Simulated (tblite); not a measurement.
# Run report: C$_{6}$H$_{10}$OSi, geometry relaxation

C$_{6}$H$_{10}$OSi, SMILES COC1=C[C@@H]([SiH3])C=C1, computed with GFN2-xTB geometry optimisation, gas phase (tblite 0.8.0).

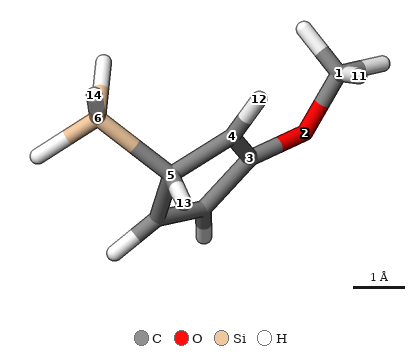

**Figure 1.** The starting structure (stick view, seen at a tilt; atoms are numbered from 1 in the order of the input). Bond lengths as drawn: C–C 1.33 to 1.49 Å, C–H 1.09 to 1.13 Å, C–O 1.37 to 1.42 Å, C–Si 1.86 Å and H–Si 1.46 to 1.47 Å.

**Input file**
```
{"job": {"xc": "GFN2-xTB", "basis": "xTB", "kind": "relax"}, "charge": 0, "multiplicity": 1}
C      2.983700     0.494600     0.269400
O      2.188900    -0.539600    -0.284200
C      0.837800    -0.662000    -0.083400
C      0.181100     0.027700     0.850600
C     -1.261500    -0.351200     0.773600
Si    -2.325000     1.111900     0.331100
C     -1.325500    -1.313000    -0.352900
C     -0.099500    -1.486800    -0.837200
H      4.054500     0.370000    -0.019300
H      2.651600     1.491200    -0.149900
H      2.939200     0.512900     1.373500
H      0.658000     0.707300     1.555400
H     -1.534300    -0.803200     1.751200
H     -2.779700     1.789400     1.555100
H     -1.555700     1.996300    -0.557100
H     -3.470000     0.607200    -0.421000
H     -2.260700    -1.778200    -0.670100
H      0.108700    -2.168300    -1.677500
```

The first line tells a small driver script what to run in tblite; the rest is the geometry in Å.

Command:
```bash
OMP_NUM_THREADS=1 python <driver script> task.json out
```

**Log**
```
step      E/eV     max force
  0    -644.54591    1.603
  1    -644.67196    1.221
  2    -644.74015    0.648
  3    -644.79725    0.593
  4    -644.83920    0.458
  5    -644.86183    0.395
  6    -644.88765    0.502
  7    -644.90941    0.539
  8    -644.92672    0.287
  9    -644.93680    0.219
 10    -644.94282    0.174
 11    -644.94657    0.167
 12    -644.94941    0.113
 13    -644.95183    0.102
 14    -644.95362    0.088
 15    -644.95478    0.086
 16    -644.95573    0.085
 17    -644.95702    0.099
 18    -644.95894    0.126
 19    -644.96136    0.111
 20    -644.96373    0.116
 21    -644.96573    0.105
 22    -644.96750    0.115
 23    -644.96903    0.100
 24    -644.97017    0.069
 25    -644.97099    0.061
 26    -644.97181    0.095
 27    -644.97292    0.106
 28    -644.97445    0.089
 29    -644.97627    0.095
 30    -644.97804    0.099
 31    -644.97965    0.105
 32    -644.98112    0.094
 33    -644.98260    0.094
 34    -644.98437    0.110
 35    -644.98664    0.131
 36    -644.98921    0.117
 37    -644.99148    0.087
 38    -644.99307    0.090
 39    -644.99447    0.096
 40    -644.99566    0.151
 41    -644.99752    0.137
 42    -644.99909    0.091
 43    -645.00129    0.083
 44    -645.00215    0.089
 45    -645.00499    0.117
 46    -645.00646    0.103
 47    -645.00753    0.063
 48    -645.00820    0.063
 49    -645.00895    0.059
 50    -645.00957    0.051
 51    -645.00996    0.042
 52    -645.01020    0.034
 53    -645.01043    0.030
 54    -645.01073    0.037
 55    -645.01104    0.038
 56    -645.01130    0.041
 57    -645.01153    0.034
 58    -645.01176    0.031
 59    -645.01202    0.038
 60    -645.01233    0.046
 61    -645.01266    0.050
 62    -645.01297    0.047
 63    -645.01326    0.034
 64    -645.01352    0.037
 65    -645.01372    0.039
 66    -645.01387    0.034
 67    -645.01399    0.034
 68    -645.01414    0.038
 69    -645.01430    0.032
 70    -645.01443    0.040
 71    -645.01452    0.034
 72    -645.01459    0.024
 73    -645.01466    0.025
 74    -645.01471    0.017
 75    -645.01476    0.018
 76    -645.01481    0.016
 77    -645.01486    0.017
 78    -645.01490    0.016
 79    -645.01494    0.018
 80    -645.01499    0.018
 81    -645.01503    0.017
 82    -645.01508    0.015
 83    -645.01512    0.016
 84    -645.01515    0.016
 85    -645.01519    0.022
 86    -645.01525    0.023
 87    -645.01532    0.023
 88    -645.01541    0.021
 89    -645.01549    0.020
 90    -645.01556    0.021
 91    -645.01561    0.018
 92    -645.01564    0.012
 93    -645.01566    0.012
 94    -645.01567    0.012
 95    -645.01569    0.010
 96    -645.01570    0.007
 97    -645.01570    0.005
 98    -645.01570    0.004
 99    -645.01571    0.003
```

**Trajectory as extended XYZ (Å, eV, eV/Å), 6 of the 12 frames kept, from step=0 to step=99**
```
18
Properties=species:S:1:pos:R:3:forces:R:3 step=0 energy=-644.54591
C     2.9837    0.4946    0.2694   -0.4470   0.7620  -0.1470
O     2.1889   -0.5396   -0.2842    0.8440  -0.9080  -1.0160
C     0.8378   -0.6620   -0.0834    0.8900   0.5320  -0.0860
C     0.1811    0.0277    0.8506   -0.5660   0.1770   0.5250
C    -1.2615   -0.3512    0.7736    0.3720  -0.4450   1.1940
Si   -2.3250    1.1119    0.3311   -0.5380   0.8930  -0.2260
C    -1.3255   -1.3130   -0.3529   -0.5200  -0.0720   0.6710
C    -0.0995   -1.4868   -0.8372    0.9570  -0.6710  -1.0700
H     4.0545    0.3700   -0.0193   -0.9440  -0.3540  -0.0160
H     2.6516    1.4912   -0.1499    0.1920  -0.7410   0.5320
H     2.9392    0.5129    1.3735   -0.0830   0.0330  -0.3520
H     0.6580    0.7073    1.5554   -0.5950  -0.2690  -0.2000
H    -1.5343   -0.8032    1.7512   -0.2350   0.2130  -0.5690
H    -2.7797    1.7894    1.5551    0.0770   0.0160  -0.1260
H    -1.5557    1.9963   -0.5571   -0.0920  -0.0260   0.1440
H    -3.4700    0.6072   -0.4210   -0.1870   0.0520   0.0220
H    -2.2607   -1.7782   -0.6701    0.5790   0.1790   0.1250
H     0.1087   -2.1683   -1.6775    0.2940   0.6290   0.5960
18
Properties=species:S:1:pos:R:3:forces:R:3 step=18 energy=-644.95894
C     2.9441    0.4553    0.2197   -0.0480  -0.0540  -0.0040
O     2.1901   -0.5502   -0.4116   -0.0080   0.0260  -0.0080
C     0.8703   -0.6033   -0.0776    0.0550   0.0330  -0.0220
C     0.1781    0.0308    0.8937    0.0610  -0.0230  -0.0020
C    -1.2483   -0.3627    0.8027   -0.0720   0.0290  -0.0990
Si   -2.3375    1.1455    0.3044   -0.0230  -0.0300   0.0040
C    -1.2558   -1.3500   -0.3001    0.0340  -0.0490  -0.0760
C    -0.0243   -1.4580   -0.8235    0.1030   0.0230   0.0200
H     3.9807    0.3104   -0.0817   -0.0360  -0.0270  -0.0190
H     2.6037    1.4441   -0.1021    0.0030   0.0760   0.0450
H     2.8660    0.3848    1.3082    0.0500  -0.0030   0.0280
H     0.5477    0.7214    1.6260   -0.0060   0.0480   0.0320
H    -1.6437   -0.7642    1.7332   -0.0450  -0.0140   0.0560
H    -2.7400    1.8414    1.5334    0.0540   0.0050  -0.0430
H    -1.5753    2.0409   -0.5664   -0.0330  -0.0550   0.0100
H    -3.5393    0.6512   -0.3756    0.0370   0.0380   0.0350
H    -2.1372   -1.8670   -0.6306   -0.0440  -0.0110   0.0340
H     0.3118   -2.0642   -1.6448   -0.0810  -0.0120   0.0100
18
Properties=species:S:1:pos:R:3:forces:R:3 step=36 energy=-644.98921
C     2.9479    0.4596    0.2567   -0.0510  -0.0320   0.0350
O     2.1473   -0.4273   -0.4832   -0.0050  -0.0100   0.0340
C     0.8439   -0.5424   -0.1059    0.0400  -0.0800  -0.0120
C     0.1427    0.0505    0.8857    0.0730  -0.0090  -0.0360
C    -1.2696   -0.3966    0.8003   -0.0580   0.0940  -0.0390
Si   -2.3203    1.1235    0.2749   -0.0680   0.0680  -0.0170
C    -1.2534   -1.3887   -0.2927    0.0150   0.0260  -0.0360
C    -0.0216   -1.4469   -0.8253    0.0280   0.0170  -0.0650
H     3.9540    0.3753   -0.1529   -0.0360   0.0360  -0.0140
H     2.5897    1.4897    0.1608    0.0110   0.0280  -0.0140
H     2.9680    0.1922    1.3183   -0.0180  -0.0280   0.0140
H     0.4923    0.7751    1.5954   -0.0080  -0.0090   0.0650
H    -1.6845   -0.7806    1.7280    0.0030  -0.0300   0.0940
H    -2.5217    1.9353    1.4828    0.0270   0.0100  -0.0680
H    -1.5886    1.8709   -0.7475   -0.0470  -0.0270   0.0140
H    -3.6309    0.7024   -0.2342    0.0770  -0.0210   0.0440
H    -2.1244   -1.9330   -0.6111    0.0340  -0.0270   0.0440
H     0.3203   -2.0526   -1.6429   -0.0180  -0.0060  -0.0430
18
Properties=species:S:1:pos:R:3:forces:R:3 step=63 energy=-645.01326
C     2.9298    0.4548    0.3076   -0.0060   0.0130   0.0180
O     2.1429   -0.3780   -0.5050    0.0050  -0.0170   0.0230
C     0.8446   -0.5261   -0.1244   -0.0110   0.0220  -0.0160
C     0.1546    0.0418    0.8914    0.0060  -0.0160   0.0150
C    -1.2577   -0.3978    0.8108    0.0080  -0.0110   0.0010
Si   -2.3009    1.1099    0.2367   -0.0130   0.0230  -0.0090
C    -1.2514   -1.3721   -0.2977    0.0070  -0.0100  -0.0050
C    -0.0307   -1.4042   -0.8614   -0.0010   0.0140  -0.0190
H     3.9185    0.4867   -0.1480   -0.0150  -0.0140   0.0040
H     2.5173    1.4681    0.3580   -0.0050   0.0170  -0.0250
H     3.0064    0.0570    1.3253    0.0100  -0.0100   0.0020
H     0.5126    0.7202    1.6424    0.0080   0.0100  -0.0040
H    -1.6778   -0.7703    1.7431    0.0090  -0.0070   0.0040
H    -2.2955    2.0943    1.3220    0.0050   0.0140  -0.0060
H    -1.7169    1.6710   -0.9793   -0.0020  -0.0240   0.0240
H    -3.6737    0.6605   -0.0028   -0.0090   0.0050   0.0030
H    -2.1174   -1.9314   -0.5997   -0.0100  -0.0020  -0.0070
H     0.2864   -1.9782   -1.7118    0.0140  -0.0080  -0.0020
18
Properties=species:S:1:pos:R:3:forces:R:3 step=81 energy=-645.01503
C     2.9306    0.4592    0.3107   -0.0010   0.0040   0.0010
O     2.1474   -0.3918   -0.4862    0.0080  -0.0030  -0.0080
C     0.8450   -0.5285   -0.1176    0.0010   0.0030  -0.0070
C     0.1525    0.0325    0.8999    0.0000   0.0050  -0.0020
C    -1.2609   -0.4038    0.8100    0.0110  -0.0090   0.0090
Si   -2.3040    1.1075    0.2430    0.0060   0.0080  -0.0100
C    -1.2514   -1.3688   -0.3080   -0.0050   0.0120  -0.0070
C    -0.0292   -1.3959   -0.8686   -0.0070  -0.0030   0.0040
H     3.9223    0.4718   -0.1393   -0.0060  -0.0010   0.0060
H     2.5226    1.4758    0.3264    0.0000   0.0010   0.0010
H     3.0005    0.0876    1.3389   -0.0070   0.0050   0.0030
H     0.5100    0.7081    1.6540    0.0000  -0.0020  -0.0010
H    -1.6798   -0.7882    1.7380   -0.0010   0.0040   0.0010
H    -2.2681    2.1200    1.3014    0.0120  -0.0030   0.0060
H    -1.7321    1.6312   -0.9945   -0.0090  -0.0040   0.0090
H    -3.6878    0.6718    0.0427   -0.0020  -0.0010  -0.0020
H    -2.1185   -1.9209   -0.6202   -0.0040  -0.0050  -0.0040
H     0.2923   -1.9613   -1.7232    0.0060  -0.0100   0.0010
18
Properties=species:S:1:pos:R:3:forces:R:3 step=99 energy=-645.01571
C     2.9215    0.4657    0.3147    0.0010   0.0010   0.0000
O     2.1503   -0.3936   -0.4853    0.0020   0.0000  -0.0010
C     0.8463   -0.5327   -0.1228    0.0010   0.0000   0.0020
C     0.1521    0.0286    0.8933   -0.0020   0.0000   0.0020
C    -1.2606   -0.4092    0.8029    0.0010  -0.0020   0.0000
Si   -2.2982    1.1104    0.2486    0.0020   0.0010  -0.0020
C    -1.2500   -1.3729   -0.3161    0.0000   0.0010  -0.0010
C    -0.0263   -1.4022   -0.8734    0.0000   0.0000   0.0000
H     3.9229    0.4656   -0.1128   -0.0010  -0.0010   0.0000
H     2.5190    1.4847    0.3051   -0.0010  -0.0010   0.0010
H     2.9658    0.1109    1.3501    0.0010   0.0010   0.0010
H     0.5077    0.7052    1.6472    0.0000   0.0000  -0.0010
H    -1.6790   -0.7958    1.7304    0.0000   0.0020  -0.0020
H    -2.2224    2.1237    1.3042    0.0000   0.0010   0.0020
H    -1.7485    1.6236   -1.0026    0.0000  -0.0010   0.0010
H    -3.6911    0.6914    0.0780   -0.0010  -0.0010   0.0010
H    -2.1163   -1.9261   -0.6296   -0.0010   0.0000   0.0000
H     0.2980   -1.9712   -1.7247    0.0000  -0.0020  -0.0010
```

**Summary**

```tsv
quantity	value
outcome	converged
total energy	−645.0157 eV
hardware	1 CPU thread, shared host
wall time	0.68 s
peak memory	0.18 GiB
```

Hardware used: one thread of Intel Xeon Platinum 8488C. The machine was shared with other jobs.
